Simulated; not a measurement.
# Ta2AlN3: from a guess to a relaxed structure, part 2 of 3

Where does this trial cell of Ta2AlN3 go when cell and atoms are let free?

DFT PBE, scalar-relativistic, plane waves, PAW. Earlier steps stand in the parts before.

## 4. Coarse relaxation

Input file input.yaml:

```yaml
crystal:
  lattice:
    - [5.48333461, 0.0, 0.0]
    - [-2.7416673, 4.74870707, 0.0]
    - [0.0, 0.0, 3.07197595]
  atoms:
    - { symbol: Ta, position: [0.33333333, 0.66666667, 0.5] }
    - { symbol: Ta, position: [0.66666667, 0.33333333, 0.5] }
    - { symbol: Al, position: [0.0, 0.0, 0.0] }
    - { symbol: "N", position: [0.39285001, 0.0, 0.0] }
    - { symbol: "N", position: [0.60714999, 0.60714999, 0.0] }
    - { symbol: "N", position: [0.0, 0.39285001, 0.0] }
basis:
  ecutwfc: 420
kpoints:
  mp_grid: { grid: [6, 6, 6] }
hamiltonian:
  xc: pbe
scf:
  occupations: { method: gaussian, width: 0.1 }
  lower_state_search: "off"
output:
  forces: true
  stress: true
  eigenvalues: true
relax:
  adjacent_minimum: "off"
  f_tol: 0.04
  max_steps: 70
  cell: { stress_tol: 0.4 }
```

The run is started by

```console
dft run input.yaml --threads 1 --pin off --max-ram 2560MiB --backend cpu --events-out ev --progress --plain --runs-dir out
```

What it wrote:

```text
Warning: RAYON_NUM_THREADS=1 ignored (pool sized by the plan → 1); use --threads N
Engine: dft, x86_64-unknown-linux-gnu
Pseudopotentials: kind: paw
Pseudopotential: Ta, paw, valence charge 13, recommended cutoff 420 eV (normal), Ta.paw
Pseudopotential: Al, paw, valence charge 3, recommended cutoff 420 eV (normal), Al.paw
Pseudopotential: N, paw, valence charge 5, recommended cutoff 420 eV (normal), N.paw
Functional definition: PBE
  parameter kappa = 0.804
  parameter beta = 0.06672455060314922
  exchange = pbe_x(kappa = kappa, mu = beta*pi^2/3)
  correlation = pbe_c(beta = beta)
Crystal: 6 atoms, lattice volume = 79.990 Å³
Basis set: ecut = 420 eV, 1541 PW (Γ), exchange–correlation on 80×80×48 points (8 copies of the dense FFT grid, shifted against one another)
Bands: 28, of which v1, the nominal top of the filled ones, is band 22 counted from 1 (21 counted from 0)
Symmetry: 12 space group operations
Space group: P-62m (ITA 189), of the structure as read, at distance tolerance 4.3e-5 Å
k-points: 28 of 216 (time reversal used)
Non-local potential: Ta, projectors of the file, l = 0: 3, l = 1: 2, l = 2: 2, l = 3: 1
Non-local potential: Al, projectors of the file, l = 0: 2, l = 1: 2, l = 2: 1
Non-local potential: N, projectors of the file, l = 0: 2, l = 1: 2, l = 2: 1
PAW form: soft (Blöchl's): semilocal exchange-correlation on the pseudo side does not see the compensation charge
PAW one-centre angular grid: Ta, 590 points (default); XC on 64 Gauss nodes
PAW one-centre angular grid: Al, 110 points (default); XC on 64 Gauss nodes
PAW one-centre angular grid: N, 110 points (default); XC on 64 Gauss nodes
Initial density: superposition of atomic densities (neutral atoms: chi_scale 0, normalization atom), corrected by the library's trained network
Initial wavefunctions: pseudopotential atomic-orbital guess
Functional: x = pbe(κ = 0.804, μ = 0.2195149727645171), c = pbe(β = 0.06672455060314922)
SCF iter   1: F=—  HF=-21557.567360 eV  |F-HF|=—  |Δ(HF+E_count)|=         —  Δρ=5.90e-3  dr2=3.08e-2  ethr=1.77e-3  ⟨swp⟩=5.2  Hψ=3423  notcnv=0
preconditioner: auto → Kerker (q_TF=auto, 2.470 Å⁻¹)  [metal: Δε(μ)=0.035 eV  Ē_g=8.529 eV  σ=0.100 eV  W_gap=0.19  n_scr=26 (ndim 8)  ℏωp=22.0 eV  f_vac=0.000  D(μ)=3.26/eV (n_scr^D=32)]
SCF iter   2: F=—  HF=-21557.566517 eV  |F-HF|=—  |Δ(HF+E_count)|=   8.43e-4  Δρ=3.53e-3  dr2=1.14e-2  ethr=7.00e-5  ⟨swp⟩=1.0  Hψ=1008  notcnv=0
SCF iter   3: F=—  HF=-21557.565925 eV  |F-HF|=—  |Δ(HF+E_count)|=   5.92e-4  Δρ=4.42e-4  dr2=1.91e-4  ethr=2.59e-5  ⟨swp⟩=2.6  Hψ=1089  notcnv=0
SCF iter   4: F=—  HF=-21557.565907 eV  |F-HF|=—  |Δ(HF+E_count)|=   1.77e-5  Δρ=1.23e-4  dr2=8.10e-6  ethr=4.33e-7  ⟨swp⟩=2.5  Hψ=1041  notcnv=0
SCF iter   5: F=—  HF=-21557.565919 eV  |F-HF|=—  |Δ(HF+E_count)|=   1.12e-5  Δρ=2.24e-5  dr2=4.88e-7  ethr=1.84e-8  ⟨swp⟩=2.0  Hψ=1034  notcnv=0
SCF iter   6: F=-21557.565919 eV  HF=-21557.565919 eV  |F-HF|=2.22e-9  |Δ(HF+E_count)|=   5.33e-8  Δρ=4.44e-6  dr2=1.51e-8  ethr=2.27e-10  ⟨swp⟩=8.3  Hψ=3231  notcnv=0
SCF 1 converged in 6 iterations: F = -21557.565919 eV  dr2 = 1.51e-8
relax step   1: F+E_penalty+E_count = -21557.56591865 eV  Δ(F+E_penalty+E_count) = +0.000e0 eV  max|allowed force component| = 4.722e-1 eV/Å  Δτ_max = 0.0000 Å  P = -31.130 GPa  Ω = 79.990 Å³  (6 SCF iters, dr2 threshold 1.00e-7 eV, accepted)
Crystal: 6 atoms, lattice volume = 70.350 Å³
Basis set: ecut = 420 eV, 1347 PW (Γ), exchange–correlation on 80×80×48 points (8 copies of the dense FFT grid, shifted against one another)
Initial density: handed on by an earlier stage of this run
Initial wavefunctions: those handed on with the density
iter 1 solved again at ethr=6.43e-4 eV; its pass at ethr=3.10e-3 eV (dr2=2.83e-1 eV) is discarded
SCF iter   1: F=—  HF=-21558.971939 eV  |F-HF|=—  |Δ(HF+E_count)|=         —  Δρ=1.80e-2  dr2=2.89e-1  ethr=6.43e-4  ⟨swp⟩=1.0  Hψ=4370  notcnv=0
preconditioner: auto → Kerker (q_TF=auto, 2.523 Å⁻¹)  [metal: Δε(μ)=0.074 eV  Ē_g=9.548 eV  σ=0.100 eV  W_gap=0.40  n_scr=14 (ndim 8)  ℏωp=23.4 eV  f_vac=0.000  D(μ)=2.69/eV (n_scr^D=26)]
SCF iter   2: F=—  HF=-21558.909853 eV  |F-HF|=—  |Δ(HF+E_count)|=   6.21e-2  Δρ=5.75e-3  dr2=5.32e-2  ethr=6.43e-4  ⟨swp⟩=2.1  Hψ=1294  notcnv=0
SCF iter   3: F=—  HF=-21558.900242 eV  |F-HF|=—  |Δ(HF+E_count)|=   9.61e-3  Δρ=2.66e-3  dr2=9.83e-3  ethr=1.21e-4  ⟨swp⟩=1.7  Hψ=866  notcnv=0
SCF iter   4: F=—  HF=-21558.898010 eV  |F-HF|=—  |Δ(HF+E_count)|=   2.23e-3  Δρ=8.44e-4  dr2=4.14e-4  ethr=2.23e-5  ⟨swp⟩=2.0  Hψ=1071  notcnv=0
SCF iter   5: F=—  HF=-21558.898000 eV  |F-HF|=—  |Δ(HF+E_count)|=   1.06e-5  Δρ=1.73e-4  dr2=2.23e-5  ethr=9.41e-7  ⟨swp⟩=2.4  Hψ=1226  notcnv=0
SCF iter   6: F=—  HF=-21558.897998 eV  |F-HF|=—  |Δ(HF+E_count)|=   1.36e-6  Δρ=5.07e-5  dr2=2.25e-6  ethr=5.06e-8  ⟨swp⟩=2.0  Hψ=1157  notcnv=0
SCF iter   7: F=-21558.897998 eV  HF=-21558.897998 eV  |F-HF|=2.09e-8  |Δ(HF+E_count)|=   4.40e-7  Δρ=7.33e-6  dr2=4.93e-8  ethr=1.36e-9  ⟨swp⟩=7.9  Hψ=3364  notcnv=0
SCF 2 converged in 7 iterations: F = -21558.897998 eV  dr2 = 4.93e-8
relax step   2: F+E_penalty+E_count = -21558.89799792 eV  Δ(F+E_penalty+E_count) = -1.332e0 eV  max|allowed force component| = 8.897e-1 eV/Å  Δτ_max = 0.0091 Å  P = -9.107 GPa  Ω = 70.350 Å³  energy of the carried Pulay correction = +2.327e-2 eV  (7 SCF iters, dr2 threshold 6.00e-7 eV, accepted)
Crystal: 6 atoms, lattice volume = 65.544 Å³
Basis set: ecut = 420 eV, 1263 PW (Γ), exchange–correlation on 80×80×48 points (8 copies of the dense FFT grid, shifted against one another)
iter 1 solved again at ethr=5.46e-4 eV; its pass at ethr=3.10e-3 eV (dr2=2.40e-1 eV) is discarded
SCF iter   1: F=—  HF=-21559.284519 eV  |F-HF|=—  |Δ(HF+E_count)|=         —  Δρ=1.61e-2  dr2=2.40e-1  ethr=5.46e-4  ⟨swp⟩=1.0  Hψ=5044  notcnv=0
preconditioner: auto → Kerker (q_TF=auto, 2.553 Å⁻¹)  [metal: Δε(μ)=0.045 eV  Ē_g=9.990 eV  σ=0.100 eV  W_gap=0.25  n_scr=14 (ndim 8)  ℏωp=24.3 eV  f_vac=0.000  D(μ)=3.30/eV (n_scr^D=32)]
SCF iter   2: F=—  HF=-21559.238813 eV  |F-HF|=—  |Δ(HF+E_count)|=   4.57e-2  Δρ=8.74e-3  dr2=8.22e-2  ethr=5.46e-4  ⟨swp⟩=1.8  Hψ=813  notcnv=0
SCF iter   3: F=—  HF=-21559.219872 eV  |F-HF|=—  |Δ(HF+E_count)|=   1.89e-2  Δρ=3.59e-3  dr2=1.01e-2  ethr=1.87e-4  ⟨swp⟩=2.4  Hψ=998  notcnv=0
SCF iter   4: F=—  HF=-21559.217491 eV  |F-HF|=—  |Δ(HF+E_count)|=   2.38e-3  Δρ=7.45e-4  dr2=2.54e-4  ethr=2.29e-5  ⟨swp⟩=2.0  Hψ=1135  notcnv=0
SCF iter   5: F=—  HF=-21559.217462 eV  |F-HF|=—  |Δ(HF+E_count)|=   2.96e-5  Δρ=1.04e-4  dr2=6.66e-6  ethr=5.77e-7  ⟨swp⟩=2.6  Hψ=1324  notcnv=0
SCF iter   6: F=-21559.217461 eV  HF=-21559.217462 eV  |F-HF|=1.91e-7  |Δ(HF+E_count)|=   1.46e-7  Δρ=2.51e-5  dr2=4.64e-7  ethr=1.36e-9  ⟨swp⟩=7.8  Hψ=3629  notcnv=0
the search or the solves at the SCF's close seem to have found levels that the self-consistency loop had missed (the run counts 1). By its estimate they hold under 1e-12 electrons; where the run keeps them, the occupations were computed again with them
SCF 3 converged in 6 iterations: F = -21559.217461 eV  dr2 = 4.64e-7
relax step   3: F+E_penalty+E_count = -21559.21746141 eV  Δ(F+E_penalty+E_count) = -3.195e-1 eV  max|allowed force component| = 1.009e0 eV/Å  Δτ_max = 0.0581 Å  P = +6.010 GPa  Ω = 65.544 Å³  energy of the carried Pulay correction = +3.602e-2 eV  (6 SCF iters, dr2 threshold 6.00e-7 eV, accepted)
[... 10 lines left out ...]
relax step   4: F+E_penalty+E_count = -21559.31467964 eV  Δ(F+E_penalty+E_count) = -9.722e-2 eV  max|allowed force component| = 4.615e-1 eV/Å  Δτ_max = 0.1019 Å  P = +6.626 GPa  Ω = 65.331 Å³  energy of the carried Pulay correction = +3.661e-2 eV  (6 SCF iters, dr2 threshold 6.00e-7 eV, accepted)
[... 12 lines left out ...]
relax step   5: F+E_penalty+E_count = -21559.34704729 eV  Δ(F+E_penalty+E_count) = -3.237e-2 eV  max|allowed force component| = 1.419e-1 eV/Å  Δτ_max = 0.0317 Å  P = -1.604 GPa  Ω = 67.261 Å³  energy of the carried Pulay correction = +3.137e-2 eV  (6 SCF iters, dr2 threshold 6.00e-7 eV, accepted)
[... 11 lines left out ...]
relax step   6: F+E_penalty+E_count = -21559.35575791 eV  Δ(F+E_penalty+E_count) = -8.711e-3 eV  max|allowed force component| = 3.056e-3 eV/Å  Δτ_max = 0.0073 Å  P = -0.087 GPa  Ω = 66.854 Å³  energy of the carried Pulay correction = +3.246e-2 eV  (6 SCF iters, dr2 threshold 6.00e-7 eV, accepted)
[... 13 lines left out ...]
relax step   7: F+E_penalty+E_count = -21559.35594546 eV  Δ(F+E_penalty+E_count) = -1.875e-4 eV  max|allowed force component| = 2.423e-4 eV/Å  Δτ_max = 0.0002 Å  P = -0.008 GPa  Ω = 66.837 Å³  energy of the carried Pulay correction = +3.251e-2 eV  (6 SCF iters, dr2 threshold 6.00e-7 eV, accepted)
[... 11 lines left out ...]
relax step   8: F+E_penalty+E_count = -21559.34216649 eV  Δ(F+E_penalty+E_count) = +1.378e-2 eV  max|allowed force component| = 7.714e-4 eV/Å  Δτ_max = 0.0000 Å  P = -0.397 GPa  Ω = 66.837 Å³  stress off target by 4.01e-1 GPa  SCF on the basis re-selected at this cell (its energy is not comparable with the rows above)  (6 SCF iters)
[... 14 lines left out ...]
relax step   9: F+E_penalty+E_count = -21559.34255339 eV  Δ(F+E_penalty+E_count) = -3.869e-4 eV  max|allowed force component| = 1.234e-3 eV/Å  Δτ_max = 0.0002 Å  P = -0.008 GPa  Ω = 66.743 Å³  energy of the carried Pulay correction = +2.674e-4 eV  (6 SCF iters, dr2 threshold 4.02e-7 eV, accepted)
iter 1 solved again at ethr=2.77e-8 eV; its pass at ethr=3.10e-3 eV (dr2=1.22e-5 eV) is discarded
SCF iter   1: F=—  HF=-21559.342323 eV  |F-HF|=—  |Δ(HF+E_count)|=         —  Δρ=7.80e-6  dr2=7.68e-9  ethr=2.77e-8  ⟨swp⟩=3.5  Hψ=5710  notcnv=0
preconditioner: auto → none  [insulator: Δε(μ)=0.128 eV  Ē_g=9.822 eV  σ=0.100 eV  W_gap=0.60  n_scr=14 (ndim 8)  ℏωp=24.1 eV  f_vac=0.000  D(μ)=2.38/eV (n_scr^D=14)  ε∞_Penn≈7.0]
SCF iter   2: F=—  HF=-21559.342290 eV  |F-HF|=—  |Δ(HF+E_count)|=   3.35e-5  Δρ=3.84e-6  dr2=1.84e-9  ethr=1.75e-11  ⟨swp⟩=2.9  Hψ=1520  notcnv=0
iter 3 did not close the SCF: its close was put off for the readings that it lacked (scf_convergence_deferred on its scf_iter line)
SCF iter   3: F=-21559.342290 eV  HF=-21559.342290 eV  |F-HF|=6.51e-10  |Δ(HF+E_count)|=   2.77e-9  Δρ=1.58e-6  dr2=2.10e-10  ethr=4.18e-12  ⟨swp⟩=2.6  Hψ=1128  notcnv=0
iter 4 did not close the SCF: its close was put off for the readings that it lacked (scf_convergence_deferred on its scf_iter line)
SCF iter   4: F=-21559.342290 eV  HF=-21559.342290 eV  |F-HF|=1.09e-11  |Δ(HF+E_count)|=  6.88e-10  Δρ=1.16e-7  dr2=1.04e-11  ethr=1.00e-12  ⟨swp⟩=2.3  Hψ=1113  notcnv=0
iter 5 did not close the SCF: its close was put off for the readings that it lacked (scf_convergence_deferred on its scf_iter line)
SCF iter   5: F=-21559.342290 eV  HF=-21559.342290 eV  |F-HF|=0.00e0  |Δ(HF+E_count)|=  1.09e-11  Δρ=5.46e-8  dr2=1.90e-12  ethr=1.00e-12  ⟨swp⟩=1.0  Hψ=784  notcnv=0
iter 6 did not close the SCF: its close was put off for the readings that it lacked (scf_convergence_deferred on its scf_iter line)
SCF iter   6: F=-21559.342290 eV  HF=-21559.342290 eV  |F-HF|=0.00e0  |Δ(HF+E_count)|=    0.00e0  Δρ=1.23e-8  dr2=4.47e-14  ethr=1.00e-12  ⟨swp⟩=1.0  Hψ=784  notcnv=0
SCF iter   7: F=-21559.342290 eV  HF=-21559.342290 eV  |F-HF|=7.28e-12  |Δ(HF+E_count)|=  7.28e-12  Δρ=2.99e-9  dr2=4.77e-15  ethr=1.00e-12  ⟨swp⟩=1.0  Hψ=1680  notcnv=0
SCF 10 converged in 7 iterations: F = -21559.342290 eV  dr2 = 4.77e-15
relax step  10: F+E_penalty+E_count = -21559.34228958 eV  Δ(F+E_penalty+E_count) = +2.638e-4 eV  max|allowed force component| = 1.268e-3 eV/Å  Δτ_max = 0.0000 Å  P = -0.013 GPa  Ω = 66.743 Å³  stress off target by 2.60e-2 GPa  SCF on the basis re-selected at this cell (its energy is not comparable with the rows above)  (7 SCF iters)
basis re-selected at this cell: Δ(F+E_penalty+E_count) = +2.638e-4 eV, ΔP = -0.005 GPa vs the last step (what re-selecting the basis moved, of the pressure what is left beyond the Pulay correction that the steps carried, after the strain that the cell walked since its last selection, with what the two solves' SCF thresholds leave and, on support functions, any second-order correction that the steps lacked; it is no measure of the basis error at this ecutwfc). This SCF's stress stands 2.60e-2 GPa from its target on what of the cell is left free (relax.cell.stress_tol is 4.00e-1 GPa) and its largest allowed force component is 1.27e-3 eV/Å (relax.f_tol is 4.00e-2 eV/Å): within both
SCF converged after 7 iterations
Free energy (F): -21559.342290 eV
Harris-Foulkes:  -21559.342290 eV  (|F-HF|=7.28e-12)
Internal energy: -21559.330410 eV  (E = F + TS)
E sigma→0 (E₀):  -21559.336350 eV
Entropy (-TS):   -0.011879 eV (-1.980 meV/atom)
Fermi energy:    16.268042 eV
--- Per-component energies (eV) ---
  E_band       = -187.138110
  E_kinetic    = 1154.296326
  E_local      = -2069.543666  (includes V_loc(G=0)·N_el)
  E_nonlocal   = 174.358248
  E_hartree    = 755.787246
  E_xc         = -659.754845
  E_vxc        = -670.150416  (∫ρ·V_xc dr)
  E_paw        = -17642.888031  (= ΣΔE_a)
  E_vpaw       = -287.673658  (= ΣTr[D̂ρ^β])
  E_aug_tail   = 0.000566  (compensation charges beyond the density's cutoff)
  E_ewald      = -3271.586254
  E_smearing   = -0.011879  (= −TS)
  E_closure    = 0.000000  (closes the sum)
  Σ components = -21559.342290   (vs F -21559.342290, Δ=0.00e0)
--- Forces (eV/Å), atoms counted from 1 ---
  atom   1  Ta    -0.00000000     0.00000000     0.00000000
  atom   2  Ta     0.00000000    -0.00000000     0.00000000
  atom   3  Al     0.00000000     0.00000000    -0.00000000
  atom   4  N     -0.00126776     0.00000000     0.00000000
  atom   5  N      0.00063388     0.00109791     0.00000000
  atom   6  N      0.00063388    -0.00109791     0.00000000
  max |Σ_I F_I| component: 1.82e-16 eV/Å
--- Stress (GPa, compression-positive) ---
       -0.005948       0.000000      -0.000000
        0.000000      -0.005948       0.000000
       -0.000000      -0.000000      -0.025994
  P = ⅓ Tr σ = -0.0126 GPa (-0.126 kbar)
--- Band table (eV; the first three rows and the last of 28) ---
  k-point 0: bands = ["-52.5402", "-52.4877", "-19.3557", "-19.3557", "-18.9017", "-18.9017", "-18.8181", "-18.7074", "-1.5212", "1.0289", "1.0289", "8.0823", "8.7145", "9.5070", "9.5070", "11.4278", "11.4278", "12.4521", "12.4521", "13.2796", "13.8325", "16.3494", "17.2699", "17.2699", "18.1283", "18.1283", "18.7044", "19.0031"]
  k-point 1: bands = ["-52.5304", "-52.4782", "-19.3243", "-19.3243", "-19.0210", "-18.8856", "-18.8800", "-18.8800", "-1.0647", "0.9526", "0.9526", "8.9219", "9.1622", "9.1622", "9.1653", "11.0915", "11.1878", "11.1878", "12.3236", "12.3236", "15.5559", "16.7971", "16.7971", "16.9205", "18.5043", "18.5043", "19.1478", "20.0259"]
  k-point 2: bands = ["-52.5106", "-52.4592", "-19.4066", "-19.2608", "-19.2608", "-19.2277", "-18.8360", "-18.8360", "-0.0312", "0.7740", "0.7740", "8.4548", "8.6602", "8.6602", "10.5251", "10.5251", "10.5505", "10.7831", "12.4550", "12.4550", "16.1086", "16.1086", "17.0734", "17.7795", "19.1713", "19.1713", "20.3409", "20.4333"]
  k-point 27: bands = ["-52.4753", "-52.4753", "-19.4918", "-19.4918", "-19.2790", "-19.0238", "-19.0238", "-18.7611", "0.2177", "0.7943", "0.7943", "9.2356", "9.2356", "9.2928", "9.3762", "10.3945", "10.3945", "10.7325", "12.1257", "12.1257", "13.7912", "15.8523", "15.8523", "19.6147", "19.8587", "20.0960", "20.6133", "20.6133"]
--- Relaxed structure (8 steps of the walk, 8 accepted, 2 SCFs on fresh bases) ---
  F+E_penalty+E_count = -21559.34228958 eV   max|allowed force component| = 1.268e-3 eV/Å   (the final SCF, on the basis selected at the relaxed cell)
  cell:  # Å, volume = 66.7429 Å³
    - [5.122412342503673, -2.6967404155043856e-9, 1.1131679618291944e-17]
    - [-2.5612061689163905, 4.436139218615506, -5.565839804070737e-18]
    - [6.236397101700026e-18, 1.5488262485495043e-33, 2.937143724088903]
  atoms:
    - { symbol: Ta, position: [0.33333333333333326, 0.6666666666666665, 0.49999999999999994] }
    - { symbol: Ta, position: [0.6666666666666666, 0.33333333333333326, 0.49999999999999994] }
    - { symbol: Al, position: [-2.9365945547173553e-19, -3.0061506002655964e-19, -1.608545321295015e-33] }
    - { symbol: N, position: [0.36646217727052305, -1.813926123026336e-18, 8.71544645826029e-19] }
    - { symbol: N, position: [0.633537822729477, 0.6335378227294769, -4.357723233103738e-19] }
    - { symbol: N, position: [5.551115123125783e-17, 0.366462177270523, -4.357723225156543e-19] }
```

It took 30 s on 1 thread of Intel Xeon 6975P-C (Granite Rapids), shared host; peak memory 0.4 GiB.

Step by step:

```csv
step,E - E(step 1) (eV/cell),largest force component (eV/Å),pressure (GPa),volume (Å³)
1,0.0000,0.4722,-31.13,79.99
2,-1.3321,0.8897,-9.11,70.35
3,-1.6515,1.0090,6.01,65.54
4,-1.7488,0.4615,6.63,65.33
5,-1.7811,0.1419,-1.60,67.26
6,-1.7898,0.0031,-0.09,66.85
7,-1.7900,0.0002,-0.01,66.84
8,-1.7762,0.0008,-0.40,66.84
9,-1.7766,0.0012,-0.01,66.74
10,-1.7764,0.0013,-0.01,66.74
```

Step 1 is the start. Steps 8, 10 each repeat the geometry before them on a plane-wave basis chosen anew, so the energy can jump there without any move.

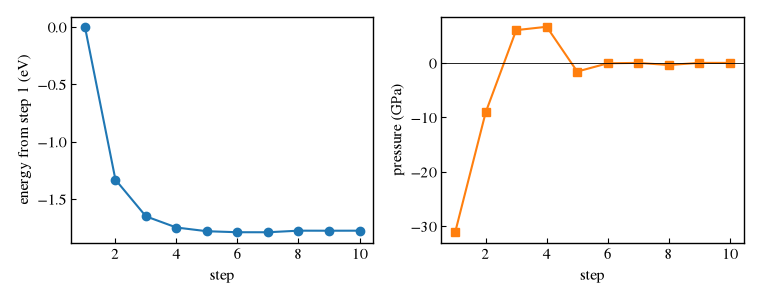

Energy and pressure along the relaxation.

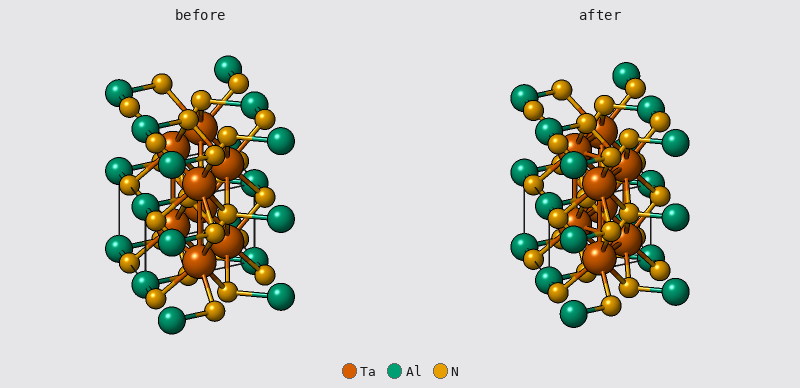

The structure before (left) and after (right) the relaxation, drawn at the same scale.

|  | before | after | change |
| --- | --- | --- | --- |
| a (Å) | 5.483 | 5.122 | -6.6 % |
| b (Å) | 5.483 | 5.122 | -6.6 % |
| c (Å) | 3.072 | 2.937 | -4.4 % |
| volume (Å³/atom) | 13.33 | 11.12 | -16.6 % |
| shortest distance (Å) | 2.154 | 1.877 | -12.9 % |
| space group (0.01 Å) | P-62m | P-62m | same |

The run keeps the 12 symmetry operations of the start, so it could not have lowered the symmetry.

## 5. Spin check on a coarse mesh

Input file input.yaml:

```yaml
crystal:
  lattice:
    - [5.1224123425, 0.0, 0.0]
    - [-2.5612061713, 4.4361392173, 0.0]
    - [0.0, 0.0, 2.9371437241]
  atoms:
    - { symbol: Ta, position: [0.3333333333, 0.6666666667, 0.5], spin: 1.0 }
    - { symbol: Ta, position: [0.6666666667, 0.3333333333, 0.5], spin: 1.0 }
    - { symbol: Al, position: [0.0, 0.0, 0.0] }
    - { symbol: "N", position: [0.3664621773, 0.0, 0.0] }
    - { symbol: "N", position: [0.6335378227, 0.6335378227, 0.0] }
    - { symbol: "N", position: [0.0, 0.3664621773, 0.0] }
basis:
  ecutwfc: 420
kpoints:
  mp_grid: { grid: [6, 6, 6] }
hamiltonian:
  xc: pbe
scf:
  occupations: { method: gaussian, width: 0.1 }
  lower_state_search: "off"
output:
  forces: true
  stress: true
  eigenvalues: true
  populations: true
magnetization:
  spin_polarized: true
```

The run is started by

```console
dft run input.yaml --threads 1 --pin off --max-ram 2560MiB --backend cpu --events-out ev --progress --plain --runs-dir out
```

What it wrote, shortened:

```text
[...]
SCF converged after 16 iterations
Magnetization: 0.0000 μB (22.0000 up, 22.0000 down)
Absolute magnetization: 0.0000 μB (∫|ρ↑−ρ↓|, with the PAW one-centre terms)
Spin contamination: 0.0000 ħ² per cell (⟨S²⟩ above its minimum at these occupations)
[...]
        0.000000       0.000000      -0.025998
  P = ⅓ Tr σ = -0.0126 GPa (-0.126 kbar)
--- Band table (eV; the first three rows and the last of 56) ---
[...]
--- Löwdin populations: 6 sites ---
  site symbol       q [e]    m [muB]
     0     Ta     12.0413     0.0000
     1     Ta     12.0413     0.0000
     2     Al      2.3606     0.0000
     3      N      5.7601     0.0000
     4      N      5.7601     0.0000
     5      N      5.7601     0.0000
  spilling = 0.006286 (of n_electrons = 44.000000)
```

It took 10 s on 1 thread of Intel Xeon 6975P-C (Granite Rapids), shared host; peak memory 0.4 GiB.

By site:

```csv
atom,Löwdin electrons
Ta1,12.04
Ta2,12.04
Al3,2.36
N4,5.76
N5,5.76
N6,5.76
```

The Löwdin counts miss 0.28 of the 44 electrons, which the atomic orbitals do not span, so they are no charges.

The same cell is solved with trial moments on Ta. The largest site moment that stays is 0.00 μB and the cell's total 0.00 μB. The workflow keeps spin only above 0.25 μB on a site, so the next run goes without spin.

[end of part 2 of 3]
